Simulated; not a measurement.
**Molecular dynamics, with input and output: SiN$_{2}$H$_{5}$F (part 1 of 2)**

System: SiN$_{2}$H$_{5}$F.
Method: RKS PBE0-D4/STO-3G.

It belongs to a series of runs on one base structure; here: dynamics from the start. Figures and captions count atoms from 1; the log counts them from 0 in places.

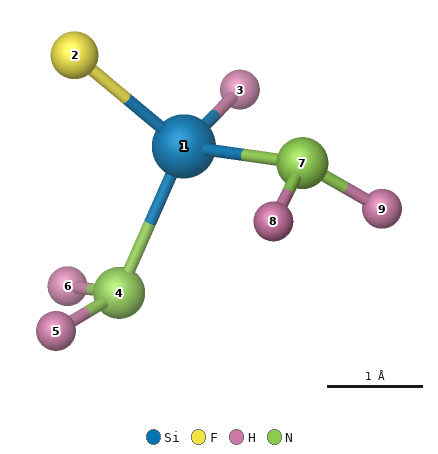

**Figure 1.** The starting structure (ball-and-stick view, seen at a tilt; atoms are numbered from 1 in the order of the input).

**Input**
```yaml
crystal:
  periodic: [false, false, false]
  atoms:
    - { symbol: Si, position_ang: [-0.012911, -0.026065, -0.061717] }
    - { symbol: F, position_ang: [-0.056908, 0.089568, 1.567542] }
    - { symbol: H, position_ang: [1.339973, 0.056315, -0.567356] }
    - { symbol: "N", position_ang: [-0.916781, 1.284422, -0.804909] }
    - { symbol: H, position_ang: [-1.824431, 1.480636, -0.330959] }
    - { symbol: H, position_ang: [-0.399013, 2.188847, -0.784267] }
    - { symbol: "N", position_ang: [-0.664434, -1.606736, -0.462629] }
    - { symbol: H, position_ang: [-1.697318, -1.654414, -0.317556] }
    - { symbol: H, position_ang: [-0.533878, -1.812572, -1.477249] }
basis:
  gaussian: { orbitals: STO-3G }
hamiltonian:
  xc: pbe0
  dispersion: d4
md:
  timestep: 0.25
  n_steps: 166
  ensemble: nvt_langevin
  temperature: 500.0
  initial_velocities: maxwell_boltzmann
  seed: 328945
  friction: 0.05
  masses: [{ species: H, mass: 3.016 }]
```

Machine: 1 thread of Arm Neoverse V1, 24 GiB of memory available, shared host.

Launch command:
```bash
dft run input.yaml --threads 1 --pin off --max-ram 2048MiB --backend cpu --events-out ev --progress --plain --runs-dir out
```

**The program's output**
```
Engine: dft, aarch64-unknown-linux-gnu
Functional definition: PBE0
  parameter a = 0.25
  parameter kappa = 0.804
  parameter beta = 0.06672455060314922
  exchange = (1 - a)*pbe_x(kappa = kappa, mu = beta*pi^2/3) + a*exact_x
  correlation = pbe_c(beta = beta)
409 factors; integrals over basis functions are off by at most 1.1e-5 eV
mean field evaluation 1: about -13474.9667 eV, gradient 2.9e1 eV
mean field evaluation 2: about -13476.0842 eV, gradient 2.4e1 eV
mean field evaluation 4: about -13477.8367 eV, gradient 4.0e-1 eV
mean field evaluation 8: about -13477.8236 eV, gradient 1.2e-2 eV
mean field -13477.82356206 eV, -495.3008803087 hartree, gradient 4.9e-5 eV, S^2 0.000000; 0 other end points of the search recorded, 0 dependent functions left out
the calculation of the forces begins
reference -13477.82357785 eV, -495.3008808892 hartree; 21, 21 occupied and 8, 8 virtual orbitals, 409 factors
md step     0: t =     0.00 fs  T =   444.4 K  F+E_penalty+E_count = -13477.95066921 eV  E_kin = 0.517040 eV  (20 SCF iters)
these checks for a lower state are left out or cut short: starts, cluster_reference, orbital_swaps, neighbouring_geometries, increment
409 factors; integrals over basis functions are off by at most 1.1e-5 eV
mean field evaluation 16: about -13477.8228 eV, gradient 3.2e-4 eV
mean field -13477.82284957 eV, -495.3008541252 hartree, gradient 2.1e-5 eV, S^2 0.000000; 0 other end points of the search recorded, 0 dependent functions left out
the calculation of the forces begins
reference -13477.82286536 eV, -495.3008547055 hartree; 21, 21 occupied and 8, 8 virtual orbitals, 409 factors
md step     1: t =     0.25 fs  T =   435.5 K  F+E_penalty+E_count = -13477.95000315 eV  E_kin = 0.506665 eV  (19 SCF iters)
[... from here on the SCF iterations and repeated set-up lines of each step are left out, up to the last step ...]
md step     2: t =     0.50 fs  T =   407.6 K  F+E_penalty+E_count = -13477.94785467 eV  E_kin = 0.474206 eV  (18 SCF iters)
md step     3: t =     0.75 fs  T =   431.7 K  F+E_penalty+E_count = -13477.94416537 eV  E_kin = 0.502249 eV  (19 SCF iters)
md step     4: t =     1.00 fs  T =   413.2 K  F+E_penalty+E_count = -13477.93913406 eV  E_kin = 0.480693 eV  (19 SCF iters)
md step     5: t =     1.25 fs  T =   419.8 K  F+E_penalty+E_count = -13477.93284818 eV  E_kin = 0.488355 eV  (18 SCF iters)
md step     6: t =     1.50 fs  T =   427.5 K  F+E_penalty+E_count = -13477.92561443 eV  E_kin = 0.497301 eV  (19 SCF iters)
md step     7: t =     1.75 fs  T =   438.2 K  F+E_penalty+E_count = -13477.91755046 eV  E_kin = 0.509789 eV  (18 SCF iters)
md step     8: t =     2.00 fs  T =   466.3 K  F+E_penalty+E_count = -13477.90871751 eV  E_kin = 0.542459 eV  (19 SCF iters)
md step     9: t =     2.25 fs  T =   471.7 K  F+E_penalty+E_count = -13477.89951121 eV  E_kin = 0.548799 eV  (19 SCF iters)
md step    10: t =     2.50 fs  T =   475.7 K  F+E_penalty+E_count = -13477.88925827 eV  E_kin = 0.553418 eV  (20 SCF iters)
md step    11: t =     2.75 fs  T =   457.2 K  F+E_penalty+E_count = -13477.87760639 eV  E_kin = 0.531828 eV  (19 SCF iters)
md step    12: t =     3.00 fs  T =   468.7 K  F+E_penalty+E_count = -13477.86486691 eV  E_kin = 0.545213 eV  (18 SCF iters)
md step    13: t =     3.25 fs  T =   468.6 K  F+E_penalty+E_count = -13477.85108815 eV  E_kin = 0.545123 eV  (19 SCF iters)
md step    14: t =     3.50 fs  T =   454.3 K  F+E_penalty+E_count = -13477.83635805 eV  E_kin = 0.528491 eV  (18 SCF iters)
md step    15: t =     3.75 fs  T =   463.0 K  F+E_penalty+E_count = -13477.82124094 eV  E_kin = 0.538644 eV  (19 SCF iters)
md step    16: t =     4.00 fs  T =   446.4 K  F+E_penalty+E_count = -13477.80663770 eV  E_kin = 0.519267 eV  (19 SCF iters)
md step    17: t =     4.25 fs  T =   444.7 K  F+E_penalty+E_count = -13477.79217216 eV  E_kin = 0.517309 eV  (20 SCF iters)
md step    18: t =     4.50 fs  T =   376.3 K  F+E_penalty+E_count = -13477.77865772 eV  E_kin = 0.437742 eV  (18 SCF iters)
md step    19: t =     4.75 fs  T =   354.7 K  F+E_penalty+E_count = -13477.76722621 eV  E_kin = 0.412667 eV  (19 SCF iters)
md step    20: t =     5.00 fs  T =   360.2 K  F+E_penalty+E_count = -13477.75690198 eV  E_kin = 0.419052 eV  (20 SCF iters)
md step    21: t =     5.25 fs  T =   382.5 K  F+E_penalty+E_count = -13477.74620719 eV  E_kin = 0.445034 eV  (21 SCF iters)
md step    22: t =     5.50 fs  T =   347.8 K  F+E_penalty+E_count = -13477.73486656 eV  E_kin = 0.404584 eV  (18 SCF iters)
md step    23: t =     5.75 fs  T =   389.8 K  F+E_penalty+E_count = -13477.72332546 eV  E_kin = 0.453435 eV  (18 SCF iters)
md step    24: t =     6.00 fs  T =   400.9 K  F+E_penalty+E_count = -13477.71161835 eV  E_kin = 0.466375 eV  (18 SCF iters)
md step    25: t =     6.25 fs  T =   369.6 K  F+E_penalty+E_count = -13477.69964855 eV  E_kin = 0.429980 eV  (18 SCF iters)
md step    26: t =     6.50 fs  T =   382.8 K  F+E_penalty+E_count = -13477.68751120 eV  E_kin = 0.445379 eV  (19 SCF iters)
md step    27: t =     6.75 fs  T =   391.9 K  F+E_penalty+E_count = -13477.67543909 eV  E_kin = 0.455966 eV  (19 SCF iters)
md step    28: t =     7.00 fs  T =   372.3 K  F+E_penalty+E_count = -13477.66410269 eV  E_kin = 0.433131 eV  (19 SCF iters)
md step    29: t =     7.25 fs  T =   351.5 K  F+E_penalty+E_count = -13477.65417509 eV  E_kin = 0.408940 eV  (19 SCF iters)
md step    30: t =     7.50 fs  T =   342.6 K  F+E_penalty+E_count = -13477.64520164 eV  E_kin = 0.398528 eV  (19 SCF iters)
md step    31: t =     7.75 fs  T =   326.1 K  F+E_penalty+E_count = -13477.63640108 eV  E_kin = 0.379360 eV  (20 SCF iters)
md step    32: t =     8.00 fs  T =   328.1 K  F+E_penalty+E_count = -13477.62712208 eV  E_kin = 0.381688 eV  (20 SCF iters)
md step    33: t =     8.25 fs  T =   331.7 K  F+E_penalty+E_count = -13477.61806321 eV  E_kin = 0.385918 eV  (19 SCF iters)
md step    34: t =     8.50 fs  T =   342.9 K  F+E_penalty+E_count = -13477.60880992 eV  E_kin = 0.398917 eV  (19 SCF iters)
md step    35: t =     8.75 fs  T =   339.5 K  F+E_penalty+E_count = -13477.59840623 eV  E_kin = 0.394968 eV  (19 SCF iters)
md step    36: t =     9.00 fs  T =   327.0 K  F+E_penalty+E_count = -13477.58943805 eV  E_kin = 0.380413 eV  (20 SCF iters)
md step    37: t =     9.25 fs  T =   301.2 K  F+E_penalty+E_count = -13477.58373107 eV  E_kin = 0.350367 eV  (19 SCF iters)
md step    38: t =     9.50 fs  T =   341.8 K  F+E_penalty+E_count = -13477.57938881 eV  E_kin = 0.397583 eV  (19 SCF iters)
md step    39: t =     9.75 fs  T =   313.5 K  F+E_penalty+E_count = -13477.57491115 eV  E_kin = 0.364714 eV  (19 SCF iters)
md step    40: t =    10.00 fs  T =   317.9 K  F+E_penalty+E_count = -13477.57049385 eV  E_kin = 0.369866 eV  (19 SCF iters)
md step    41: t =    10.25 fs  T =   270.3 K  F+E_penalty+E_count = -13477.56776354 eV  E_kin = 0.314424 eV  (18 SCF iters)
md step    42: t =    10.50 fs  T =   315.1 K  F+E_penalty+E_count = -13477.56849407 eV  E_kin = 0.366573 eV  (19 SCF iters)
md step    43: t =    10.75 fs  T =   330.1 K  F+E_penalty+E_count = -13477.57311006 eV  E_kin = 0.383981 eV  (19 SCF iters)
md step    44: t =    11.00 fs  T =   324.6 K  F+E_penalty+E_count = -13477.58032583 eV  E_kin = 0.377599 eV  (22 SCF iters)
md step    45: t =    11.25 fs  T =   322.9 K  F+E_penalty+E_count = -13477.58723824 eV  E_kin = 0.375647 eV  (20 SCF iters)
md step    46: t =    11.50 fs  T =   278.8 K  F+E_penalty+E_count = -13477.59323049 eV  E_kin = 0.324384 eV  (19 SCF iters)
md step    47: t =    11.75 fs  T =   295.7 K  F+E_penalty+E_count = -13477.59856714 eV  E_kin = 0.343996 eV  (19 SCF iters)
md step    48: t =    12.00 fs  T =   277.7 K  F+E_penalty+E_count = -13477.60399407 eV  E_kin = 0.323032 eV  (20 SCF iters)
md step    49: t =    12.25 fs  T =   300.1 K  F+E_penalty+E_count = -13477.61164078 eV  E_kin = 0.349135 eV  (19 SCF iters)
md step    50: t =    12.50 fs  T =   339.7 K  F+E_penalty+E_count = -13477.62074044 eV  E_kin = 0.395133 eV  (19 SCF iters)
md step    51: t =    12.75 fs  T =   368.5 K  F+E_penalty+E_count = -13477.62952805 eV  E_kin = 0.428727 eV  (19 SCF iters)
md step    52: t =    13.00 fs  T =   365.8 K  F+E_penalty+E_count = -13477.63747521 eV  E_kin = 0.425557 eV  (18 SCF iters)
md step    53: t =    13.25 fs  T =   392.9 K  F+E_penalty+E_count = -13477.64534388 eV  E_kin = 0.457133 eV  (18 SCF iters)
md step    54: t =    13.50 fs  T =   416.1 K  F+E_penalty+E_count = -13477.65291627 eV  E_kin = 0.484074 eV  (20 SCF iters)
md step    55: t =    13.75 fs  T =   434.6 K  F+E_penalty+E_count = -13477.65966944 eV  E_kin = 0.505637 eV  (21 SCF iters)
md step    56: t =    14.00 fs  T =   406.3 K  F+E_penalty+E_count = -13477.66405723 eV  E_kin = 0.472628 eV  (20 SCF iters)
md step    57: t =    14.25 fs  T =   404.9 K  F+E_penalty+E_count = -13477.66520400 eV  E_kin = 0.471078 eV  (21 SCF iters)
md step    58: t =    14.50 fs  T =   463.0 K  F+E_penalty+E_count = -13477.66500112 eV  E_kin = 0.538642 eV  (20 SCF iters)
md step    59: t =    14.75 fs  T =   504.8 K  F+E_penalty+E_count = -13477.66245566 eV  E_kin = 0.587212 eV  (20 SCF iters)
md step    60: t =    15.00 fs  T =   549.4 K  F+E_penalty+E_count = -13477.65526331 eV  E_kin = 0.639192 eV  (20 SCF iters)
md step    61: t =    15.25 fs  T =   577.4 K  F+E_penalty+E_count = -13477.64476801 eV  E_kin = 0.671722 eV  (19 SCF iters)
md step    62: t =    15.50 fs  T =   550.6 K  F+E_penalty+E_count = -13477.63334353 eV  E_kin = 0.640511 eV  (19 SCF iters)
md step    63: t =    15.75 fs  T =   555.8 K  F+E_penalty+E_count = -13477.62231132 eV  E_kin = 0.646573 eV  (20 SCF iters)
md step    64: t =    16.00 fs  T =   495.6 K  F+E_penalty+E_count = -13477.61113268 eV  E_kin = 0.576599 eV  (20 SCF iters)
md step    65: t =    16.25 fs  T =   503.6 K  F+E_penalty+E_count = -13477.60073033 eV  E_kin = 0.585836 eV  (20 SCF iters)
md step    66: t =    16.50 fs  T =   501.6 K  F+E_penalty+E_count = -13477.59168968 eV  E_kin = 0.583586 eV  (20 SCF iters)
md step    67: t =    16.75 fs  T =   452.6 K  F+E_penalty+E_count = -13477.58333265 eV  E_kin = 0.526489 eV  (22 SCF iters)
md step    68: t =    17.00 fs  T =   483.7 K  F+E_penalty+E_count = -13477.57763679 eV  E_kin = 0.562674 eV  (19 SCF iters)
md step    69: t =    17.25 fs  T =   476.8 K  F+E_penalty+E_count = -13477.57465460 eV  E_kin = 0.554730 eV  (19 SCF iters)
md step    70: t =    17.50 fs  T =   501.5 K  F+E_penalty+E_count = -13477.57364312 eV  E_kin = 0.583404 eV  (20 SCF iters)
md step    71: t =    17.75 fs  T =   465.4 K  F+E_penalty+E_count = -13477.57543233 eV  E_kin = 0.541406 eV  (20 SCF iters)
md step    72: t =    18.00 fs  T =   478.4 K  F+E_penalty+E_count = -13477.57867792 eV  E_kin = 0.556541 eV  (19 SCF iters)
md step    73: t =    18.25 fs  T =   498.8 K  F+E_penalty+E_count = -13477.58235115 eV  E_kin = 0.580270 eV  (20 SCF iters)
md step    74: t =    18.50 fs  T =   492.0 K  F+E_penalty+E_count = -13477.58586480 eV  E_kin = 0.572345 eV  (20 SCF iters)
md step    75: t =    18.75 fs  T =   526.6 K  F+E_penalty+E_count = -13477.58998189 eV  E_kin = 0.612641 eV  (20 SCF iters)
md step    76: t =    19.00 fs  T =   530.6 K  F+E_penalty+E_count = -13477.59675192 eV  E_kin = 0.617298 eV  (19 SCF iters)
md step    77: t =    19.25 fs  T =   503.2 K  F+E_penalty+E_count = -13477.60353281 eV  E_kin = 0.585339 eV  (20 SCF iters)
md step    78: t =    19.50 fs  T =   509.7 K  F+E_penalty+E_count = -13477.60833782 eV  E_kin = 0.592950 eV  (19 SCF iters)
md step    79: t =    19.75 fs  T =   513.1 K  F+E_penalty+E_count = -13477.61116094 eV  E_kin = 0.596891 eV  (19 SCF iters)
md step    80: t =    20.00 fs  T =   556.2 K  F+E_penalty+E_count = -13477.61117360 eV  E_kin = 0.647086 eV  (20 SCF iters)
md step    81: t =    20.25 fs  T =   538.1 K  F+E_penalty+E_count = -13477.60915923 eV  E_kin = 0.626026 eV  (19 SCF iters)
md step    82: t =    20.50 fs  T =   555.8 K  F+E_penalty+E_count = -13477.60561165 eV  E_kin = 0.646604 eV  (19 SCF iters)
md step    83: t =    20.75 fs  T =   567.2 K  F+E_penalty+E_count = -13477.59981072 eV  E_kin = 0.659858 eV  (20 SCF iters)
md step    84: t =    21.00 fs  T =   583.3 K  F+E_penalty+E_count = -13477.59114362 eV  E_kin = 0.678528 eV  (20 SCF iters)
md step    85: t =    21.25 fs  T =   572.5 K  F+E_penalty+E_count = -13477.58090091 eV  E_kin = 0.665955 eV  (20 SCF iters)
md step    86: t =    21.50 fs  T =   573.4 K  F+E_penalty+E_count = -13477.56975363 eV  E_kin = 0.667083 eV  (19 SCF iters)
md step    87: t =    21.75 fs  T =   557.5 K  F+E_penalty+E_count = -13477.55669722 eV  E_kin = 0.648551 eV  (20 SCF iters)
md step    88: t =    22.00 fs  T =   547.8 K  F+E_penalty+E_count = -13477.54334779 eV  E_kin = 0.637284 eV  (20 SCF iters)
md step    89: t =    22.25 fs  T =   559.3 K  F+E_penalty+E_count = -13477.53120993 eV  E_kin = 0.650684 eV  (19 SCF iters)
md step    90: t =    22.50 fs  T =   524.3 K  F+E_penalty+E_count = -13477.52042859 eV  E_kin = 0.609889 eV  (22 SCF iters)
md step    91: t =    22.75 fs  T =   500.0 K  F+E_penalty+E_count = -13477.51183491 eV  E_kin = 0.581665 eV  (19 SCF iters)
md step    92: t =    23.00 fs  T =   503.4 K  F+E_penalty+E_count = -13477.50509461 eV  E_kin = 0.585673 eV  (20 SCF iters)
md step    93: t =    23.25 fs  T =   499.6 K  F+E_penalty+E_count = -13477.49863172 eV  E_kin = 0.581226 eV  (20 SCF iters)
md step    94: t =    23.50 fs  T =   485.9 K  F+E_penalty+E_count = -13477.49263433 eV  E_kin = 0.565232 eV  (20 SCF iters)
md step    95: t =    23.75 fs  T =   459.5 K  F+E_penalty+E_count = -13477.49005720 eV  E_kin = 0.534584 eV  (19 SCF iters)
md step    96: t =    24.00 fs  T =   505.8 K  F+E_penalty+E_count = -13477.49342545 eV  E_kin = 0.588428 eV  (19 SCF iters)
md step    97: t =    24.25 fs  T =   486.0 K  F+E_penalty+E_count = -13477.50136350 eV  E_kin = 0.565384 eV  (19 SCF iters)
md step    98: t =    24.50 fs  T =   499.4 K  F+E_penalty+E_count = -13477.51252057 eV  E_kin = 0.580986 eV  (19 SCF iters)
md step    99: t =    24.75 fs  T =   479.0 K  F+E_penalty+E_count = -13477.52673229 eV  E_kin = 0.557211 eV  (18 SCF iters)
md step   100: t =    25.00 fs  T =   483.0 K  F+E_penalty+E_count = -13477.54147591 eV  E_kin = 0.561939 eV  (18 SCF iters)
md step   101: t =    25.25 fs  T =   486.3 K  F+E_penalty+E_count = -13477.55720681 eV  E_kin = 0.565679 eV  (18 SCF iters)
md step   102: t =    25.50 fs  T =   516.0 K  F+E_penalty+E_count = -13477.57484099 eV  E_kin = 0.600267 eV  (18 SCF iters)
md step   103: t =    25.75 fs  T =   512.7 K  F+E_penalty+E_count = -13477.59191134 eV  E_kin = 0.596417 eV  (18 SCF iters)
md step   104: t =    26.00 fs  T =   541.2 K  F+E_penalty+E_count = -13477.60765288 eV  E_kin = 0.629631 eV  (19 SCF iters)
md step   105: t =    26.25 fs  T =   557.3 K  F+E_penalty+E_count = -13477.62042690 eV  E_kin = 0.648331 eV  (18 SCF iters)
md step   106: t =    26.50 fs  T =   510.2 K  F+E_penalty+E_count = -13477.62836053 eV  E_kin = 0.593558 eV  (19 SCF iters)
md step   107: t =    26.75 fs  T =   544.5 K  F+E_penalty+E_count = -13477.63207866 eV  E_kin = 0.633420 eV  (19 SCF iters)
md step   108: t =    27.00 fs  T =   497.7 K  F+E_penalty+E_count = -13477.63166099 eV  E_kin = 0.578971 eV  (19 SCF iters)
md step   109: t =    27.25 fs  T =   541.5 K  F+E_penalty+E_count = -13477.62664357 eV  E_kin = 0.629892 eV  (19 SCF iters)
md step   110: t =    27.50 fs  T =   531.4 K  F+E_penalty+E_count = -13477.61753527 eV  E_kin = 0.618228 eV  (19 SCF iters)
md step   111: t =    27.75 fs  T =   500.8 K  F+E_penalty+E_count = -13477.60620597 eV  E_kin = 0.582588 eV  (19 SCF iters)
md step   112: t =    28.00 fs  T =   487.3 K  F+E_penalty+E_count = -13477.59255667 eV  E_kin = 0.566935 eV  (19 SCF iters)
md step   113: t =    28.25 fs  T =   484.6 K  F+E_penalty+E_count = -13477.57753971 eV  E_kin = 0.563720 eV  (19 SCF iters)
md step   114: t =    28.50 fs  T =   468.8 K  F+E_penalty+E_count = -13477.56285940 eV  E_kin = 0.545396 eV  (21 SCF iters)
md step   115: t =    28.75 fs  T =   380.7 K  F+E_penalty+E_count = -13477.54866771 eV  E_kin = 0.442867 eV  (19 SCF iters)
md step   116: t =    29.00 fs  T =   343.1 K  F+E_penalty+E_count = -13477.53472426 eV  E_kin = 0.399115 eV  (19 SCF iters)
md step   117: t =    29.25 fs  T =   375.1 K  F+E_penalty+E_count = -13477.52149705 eV  E_kin = 0.436332 eV  (19 SCF iters)
md step   118: t =    29.50 fs  T =   394.2 K  F+E_penalty+E_count = -13477.50944536 eV  E_kin = 0.458641 eV  (19 SCF iters)
md step   119: t =    29.75 fs  T =   410.1 K  F+E_penalty+E_count = -13477.50132349 eV  E_kin = 0.477135 eV  (20 SCF iters)
md step   120: t =    30.00 fs  T =   425.5 K  F+E_penalty+E_count = -13477.49949968 eV  E_kin = 0.495007 eV  (19 SCF iters)
md step   121: t =    30.25 fs  T =   465.2 K  F+E_penalty+E_count = -13477.50024419 eV  E_kin = 0.541186 eV  (19 SCF iters)
md step   122: t =    30.50 fs  T =   407.4 K  F+E_penalty+E_count = -13477.50160263 eV  E_kin = 0.473898 eV  (20 SCF iters)
md step   123: t =    30.75 fs  T =   450.9 K  F+E_penalty+E_count = -13477.50320182 eV  E_kin = 0.524541 eV  (19 SCF iters)
md step   124: t =    31.00 fs  T =   473.8 K  F+E_penalty+E_count = -13477.50532098 eV  E_kin = 0.551145 eV  (20 SCF iters)
md step   125: t =    31.25 fs  T =   458.6 K  F+E_penalty+E_count = -13477.50990476 eV  E_kin = 0.533474 eV  (20 SCF iters)
md step   126: t =    31.50 fs  T =   488.8 K  F+E_penalty+E_count = -13477.51692538 eV  E_kin = 0.568654 eV  (19 SCF iters)
md step   127: t =    31.75 fs  T =   472.8 K  F+E_penalty+E_count = -13477.52611064 eV  E_kin = 0.549992 eV  (19 SCF iters)
md step   128: t =    32.00 fs  T =   450.7 K  F+E_penalty+E_count = -13477.53786435 eV  E_kin = 0.524362 eV  (20 SCF iters)
md step   129: t =    32.25 fs  T =   463.6 K  F+E_penalty+E_count = -13477.55194714 eV  E_kin = 0.539382 eV  (20 SCF iters)
md step   130: t =    32.50 fs  T =   481.6 K  F+E_penalty+E_count = -13477.56628040 eV  E_kin = 0.560215 eV  (19 SCF iters)
md step   131: t =    32.75 fs  T =   524.4 K  F+E_penalty+E_count = -13477.57978539 eV  E_kin = 0.610113 eV  (19 SCF iters)
```

Run time: the PBE0-D4/STO-3G dynamics run behind this (9 atoms in its input) took 3.7 min of wall time on one thread of Arm Neoverse V1. The machine was shared, so the time is rough. The program was a development build.
